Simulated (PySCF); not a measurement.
**C₆H₇F₂O+: a tour of settings**

Aim: see how C₆H₇F₂O+ (`FC(F)O[C+]1C=CCC1`) answers to the choice of functional, basis, grid and SCF options.

The runs use PySCF 2.14.0, with density-fitted response routines of our own; the level of theory stands in each step. All values are computed, except where a source is named. Atoms count from 0, in the outputs and in this text.

**1. The molecule as given**

16 atoms, charge 1, multiplicity 1; geometry from: GFN2-xTB.

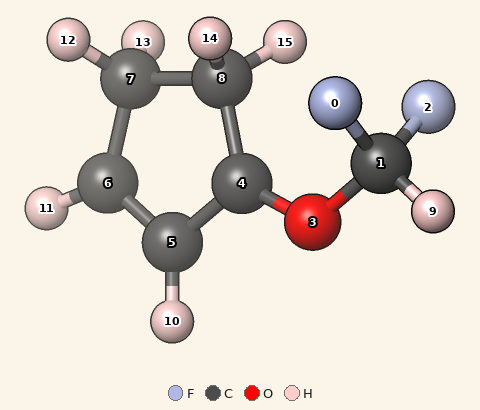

As it starts; fluorine light blue, carbon dark grey, oxygen red, hydrogen pink, atoms numbered.

**2. Nuclear shieldings: PBE0/pcSseg-1**

Job settings and geometry (Å):

```
{"job": {"kind": "nmr", "xc": "PBE0", "basis": "pcSseg-1"}, "charge": 1, "multiplicity": 1}
F      2.627408     0.478062     0.824066
C      2.262056    -0.805889     0.870497
F      2.449761    -1.309126    -0.352276
O      0.917012    -0.902263     1.219944
C     -0.016394    -0.332956     0.502034
C     -1.375705    -0.424362     0.854332
C     -2.116280     0.261645    -0.063386
C     -1.277610     0.862997    -1.103969
C      0.147768     0.462221    -0.729360
H      2.858162    -1.354026     1.614048
H     -1.740766    -0.955638     1.714805
H     -3.189616     0.361446    -0.042129
H     -1.421169     1.948086    -1.140410
H     -1.574589     0.510190    -2.097157
H      0.800532     1.328185    -0.565394
H      0.641833    -0.119628    -1.517057
```

Level: GIAO PBE0/pcSseg-1 NMR shielding, non-relativistic, gas phase.

Run with:

```sh
$ OMP_NUM_THREADS=1 python probes_run.py task.json out
```

One launch serves the whole session: the jobs run in the order shown.

Output:

```text
coarse grid: 14120 points
cycle   1  E = -506.6674378257  dE =  1.961e+00  |g| = 8.667e-01  |ddm| = 3.634e+00
cycle   2  E = -506.5524403526  dE =  1.150e-01  |g| = 1.226e+00  |ddm| = 1.134e+00
cycle   3  E = -506.8017156555  dE = -2.493e-01  |g| = 9.223e-02  |ddm| = 6.594e-01
cycle   4  E = -506.8025290853  dE = -8.134e-04  |g| = 6.659e-02  |ddm| = 1.169e-01
cycle   5  E = -506.8035601905  dE = -1.031e-03  |g| = 1.649e-02  |ddm| = 5.995e-02
cycle   6  E = -506.8036165335  dE = -5.634e-05  |g| = 3.783e-03  |ddm| = 1.507e-02
cycle   7  E = -506.8036194970  dE = -2.964e-06  |g| = 1.308e-03  |ddm| = 3.534e-03
final grid: 139272 points
cycle   8  E = -506.8793955439  dE = -3.985e-05  |g| = 1.268e-02  |ddm| = 3.279e-02
cycle   9  E = -506.8793475043  dE =  4.804e-05  |g| = 2.061e-02  |ddm| = 2.062e-02
cycle  10  E = -506.8794257473  dE = -7.824e-05  |g| = 2.083e-03  |ddm| = 1.358e-02
cycle  11  E = -506.8794266644  dE = -9.172e-07  |g| = 4.435e-04  |ddm| = 1.764e-03
cycle  12  E = -506.8794266952  dE = -3.080e-08  |g| = 1.886e-04  |ddm| = 4.184e-04
cycle  13  E = -506.8794267032  dE = -7.999e-09  |g| = 5.660e-05  |ddm| = 1.710e-04
cycle  14  E = -506.8794267039  dE = -6.814e-10  |g| = 1.441e-05  |ddm| = 4.869e-05
converged SCF energy = -506.8794267039

GIAO shielding tensors (ppm)
atom      isotropic    diamagn.    paramagn.     s11        s22        s33       span
  0 F      270.578     473.218    -202.640    177.805    291.162    342.767    164.961
  1 C       64.230     232.422    -168.192     52.765     68.011     71.914     19.149
  2 F      270.528     473.183    -202.655    177.940    291.225    342.420    164.480
  3 O       30.257     397.373    -367.116   -125.671    -30.352    246.794    372.465
  4 C      -45.579     258.772    -304.350   -169.635    -51.239     84.138    253.773
  5 C       44.924     252.122    -207.197    -23.546     14.316    144.003    167.549
  6 C      -39.690     257.500    -297.191   -167.485   -103.137    151.551    319.036
  7 C      141.181     251.689    -110.508    123.333    145.034    155.175     31.842
  8 C      143.634     254.212    -110.577    131.283    145.279    154.341     23.059
  9 H       24.063      23.665       0.397     21.147     21.471     29.570      8.422
 10 H       24.028      29.940      -5.911     21.623     24.204     26.258      4.634
 11 H       21.333      28.779      -7.446     17.039     22.078     24.881      7.842
 12 H       27.644      27.605       0.040     22.673     26.018     34.242     11.569
 13 H       27.645      27.594       0.050     22.673     26.019     34.243     11.570
 14 H       27.449      30.072      -2.623     20.898     28.584     32.865     11.967
 15 H       27.471      30.062      -2.591     20.937     28.579     32.897     11.959
```

Run time: 20 s. Hardware: 1 thread of AMD EPYC 9R45, shared host; peak memory 0.84 GiB.

The references, computed at this level on geometries of the same kind, shield at (ppm): 1H TMS 31.72, 13C TMS 186.9, 19F CFCl3 170.9, 17O H2O 336.1. Their shielding less the atom's gives the shift. The references are single molecules in the gas phase, so shifts against H2O, NH3, PH3, H3PO4 or CFCl3 are not on the usual liquid scales and can be off by tens of ppm. Atoms listed in one row are averaged.

```tsv
atoms	environment	σ (ppm)	δ (ppm)
C4	carbocation centre	-45.6	232.5
C6	alkene CH	-39.7	226.6
C5	alkene CH	44.9	142.0
C1	sp3 CH bonded to 2 F and O	64.2	122.7
C7	allylic sp3 CH2	141.2	45.7
C8	sp3 CH2 in a ring	143.6	43.3
H11	hydrogen on an alkene CH	21.33	10.38
H10	hydrogen on an alkene CH	24.03	7.69
H9	hydrogen on an sp3 CH bonded to 2 F and O	24.06	7.65
H14, H15	hydrogen on an sp3 CH2 in a ring	27.46	4.26
H12, H13	hydrogen on an allylic sp3 CH2	27.64	4.07
F0, F2	fluorine of a CF2 group	270.6	-99.6
O3	ether oxygen	30.3	305.8
```

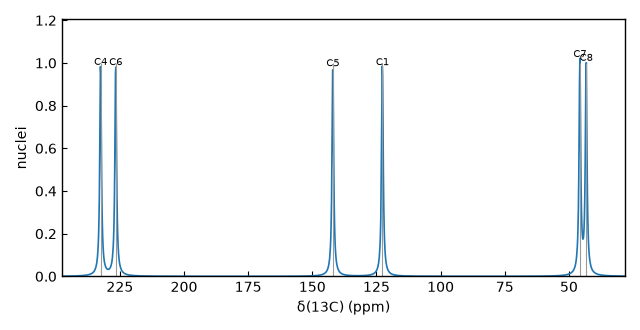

13C lines at the computed shifts, without couplings. Lines are broadened to a width of 0.76 ppm (Lorentzian).

The run also stored atomic charges by several schemes (e):

```tsv
atoms	Mulliken	IAO	Hirshfeld	ESP fit
F0, F2	-0.26	-0.27	-0.06	-0.18
C1	0.71	0.60	0.25	0.43
O3	-0.39	-0.23	-0.03	-0.33
C4	0.21	0.38	0.21	0.65
C5	-0.02	-0.17	-0.02	-0.42
C6	-0.03	0.04	0.11	0.18
C7	-0.17	-0.27	-0.03	-0.33
C8	-0.21	-0.31	-0.05	-0.12
```

IAO charges:

F0 -0.27; C1 0.60; F2 -0.27; O3 -0.23; C4 0.38; C5 -0.17; C6 0.04; C7 -0.27; C8 -0.31; H9 0.21; H10 0.21; H11 0.22; H12 0.21; H13 0.21; H14 0.22; H15 0.22

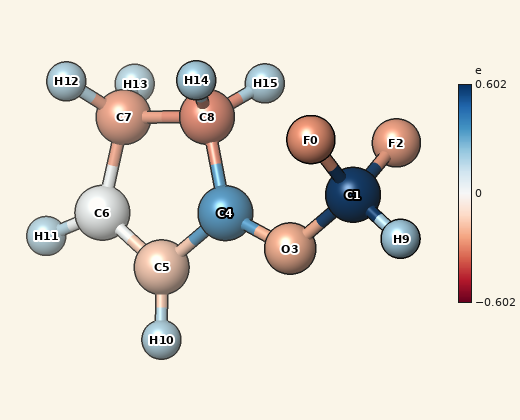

IAO charges, as colours on the atoms.

Mayer bond orders: F0–C1 1.00, C1–F2 1.00, C1–O3 0.89, O3–C4 1.19, C4–C5 1.28, C5–C6 1.52, C6–C7 1.10, C7–C8 1.00, C8–C4 1.09.

Ring of atoms C4, C5, C6, C7, C8: NICS(0) -0.4, NICS(1) -5.1, NICS(1)zz -8.3 ppm (means of both faces). The ring holds saturated atoms, so no π current runs round it: these values come from its σ bonds, any local π bonds and neighbouring rings, and say nothing of aromaticity.

Orbitals, density, ELF and potential are computed afterwards from the orbital file.

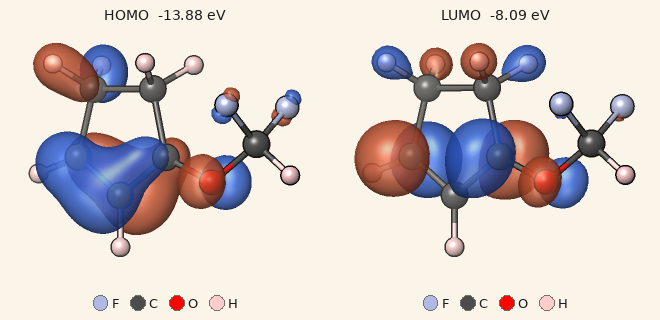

Frontier orbitals at PBE0/pcSseg-1; each surface holds 70 % of the orbital's density, blue and red mark the sign.

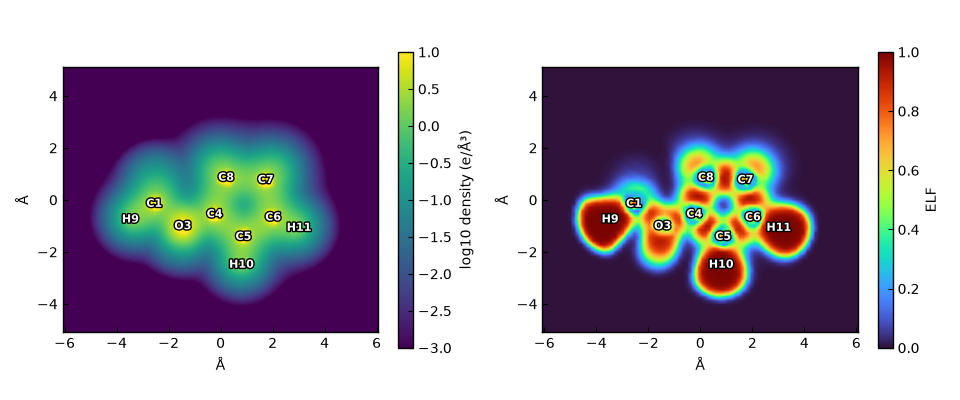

Density (left) and ELF (right) in a plane through or near 10 of the atoms.

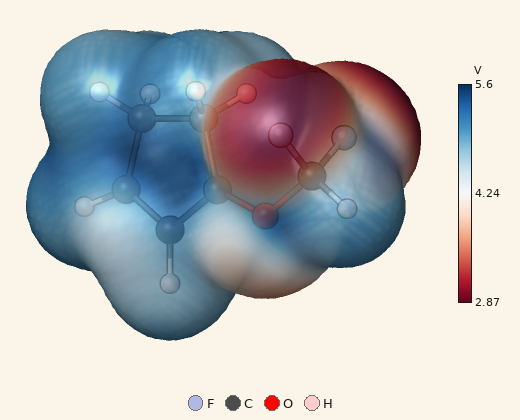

Electrostatic potential on the surface of density 0.002 e/bohr³; red is low, blue high. It runs from 2.87 V near F0 to 5.60 V near C4.

**3. Excited states and response: PBE0/def2-SVPD**

Same as in step 2 but for these lines:

```diff
@@ -1,2 +1,2 @@
-{"job": {"kind": "nmr", "xc": "PBE0", "basis": "pcSseg-1"}, "charge": 1, "multiplicity": 1}
+{"job": {"kind": "uv", "xc": "PBE0", "basis": "def2-SVPD", "nstates": 6, "ntriplets": 2}, "charge": 1, "multiplicity": 1}
 F      2.627408     0.478062     0.824066
```

With the program's defaults for keys left out, this is: TDDFT PBE0/def2-SVPD, vertical, gas phase, core orbitals frozen in the response.

Output:

```text
coarse grid: 14120 points
cycle   1  E = -506.3792700539  dE =  1.885e+00  |g| = 8.240e-01  |ddm| = 7.264e+00
cycle   2  E = -506.2719713924  dE =  1.073e-01  |g| = 1.155e+00  |ddm| = 2.719e+00
cycle   3  E = -506.5077261930  dE = -2.358e-01  |g| = 9.669e-02  |ddm| = 1.684e+00
cycle   4  E = -506.5089294314  dE = -1.203e-03  |g| = 6.151e-02  |ddm| = 2.722e-01
cycle   5  E = -506.5098131938  dE = -8.838e-04  |g| = 1.708e-02  |ddm| = 1.393e-01
cycle   6  E = -506.5098778253  dE = -6.463e-05  |g| = 3.503e-03  |ddm| = 3.381e-02
cycle   7  E = -506.5098805035  dE = -2.678e-06  |g| = 1.183e-03  |ddm| = 7.737e-03
final grid: 139272 points
cycle   8  E = -506.5852771948  dE = -4.201e-05  |g| = 1.158e-02  |ddm| = 1.528e-01
cycle   9  E = -506.5852365850  dE =  4.061e-05  |g| = 1.859e-02  |ddm| = 3.964e-02
cycle  10  E = -506.5853040223  dE = -6.744e-05  |g| = 1.937e-03  |ddm| = 2.295e-02
cycle  11  E = -506.5853048378  dE = -8.154e-07  |g| = 4.143e-04  |ddm| = 3.779e-03
cycle  12  E = -506.5853048677  dE = -2.994e-08  |g| = 1.700e-04  |ddm| = 1.061e-03
cycle  13  E = -506.5853048743  dE = -6.635e-09  |g| = 5.151e-05  |ddm| = 3.888e-04
cycle  14  E = -506.5853048749  dE = -5.862e-10  |g| = 1.533e-05  |ddm| = 1.183e-04
converged SCF energy = -506.5853048749

Static polarisability (au): isotropic 70.117, principal 48.900 66.984 94.467

Singlet excitations
state   eV       nm        f      main configurations
  1   5.3178    233.1   0.31954   H->L 0.97
  2   5.7867    214.3   0.00142   H-1->L 0.73, H-3->L 0.24
  3   6.1581    201.3   0.00036   H-3->L 0.63, H-1->L 0.19, H-4->L 0.14
  4   6.5660    188.8   0.00102   H-4->L 0.56, H-5->L 0.38
  5   6.6539    186.3   0.08165   H-2->L 0.97
  6   6.8608    180.7   0.00011   H-5->L 0.58, H-4->L 0.28

Triplet excitations (Tamm-Dancoff, eV): 3.2980 5.4245
```

Run time: 28 s. Hardware: 1 thread of AMD EPYC 9R45, shared host; peak memory 0.97 GiB.

The orbitals next to the gap, with their largest atomic shares:

```tsv
orbital	eV	atoms
HOMO−3	-15.66	F2 18 %, O3 17 %, F0 16 %
HOMO−2	-15.65	C8 27 %, C7 18 %, H14 11 %
HOMO−1	-15.56	C8 18 %, O3 18 %, C7 16 %
HOMO	-13.86	C5 33 %, C6 20 %, O3 12 %
LUMO	-8.05	C6 30 %, C4 29 %, O3 13 %
LUMO+1	-4.50	C5 35 %, C6 17 %, C4 16 %
LUMO+2	-3.38	C7 15 %, C8 14 %, C6 12 %
```

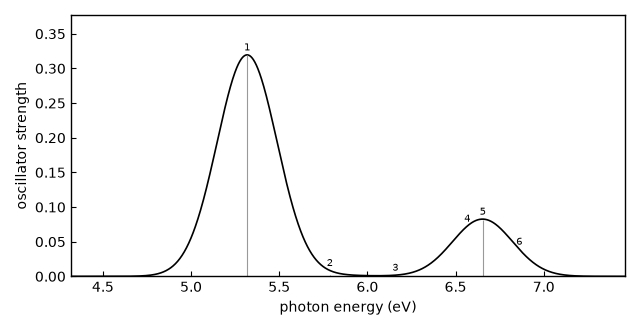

Absorption spectrum from the 6 singlet states computed; above the last one it falls off for lack of states. Lines are broadened to a width of 0.40 eV (Gaussian).

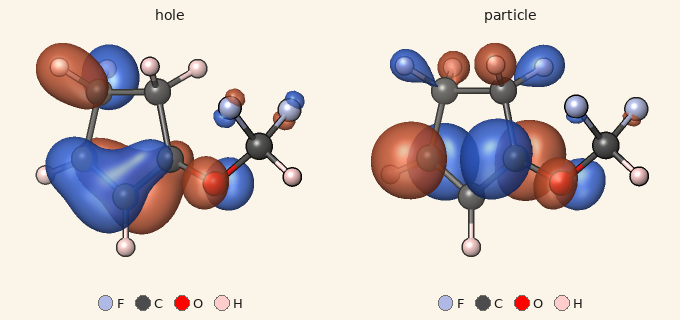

Leading natural transition orbitals of singlet state 1: the electron leaves the hole (left) for the particle orbital (right).

Further results of this job:

```tsv
property	computed
polarisability (Å³)	10.39
HOMO–LUMO gap (eV)	5.81
−ε(HOMO) (eV)	13.86
```

(Part 1 of 3 ends here.)
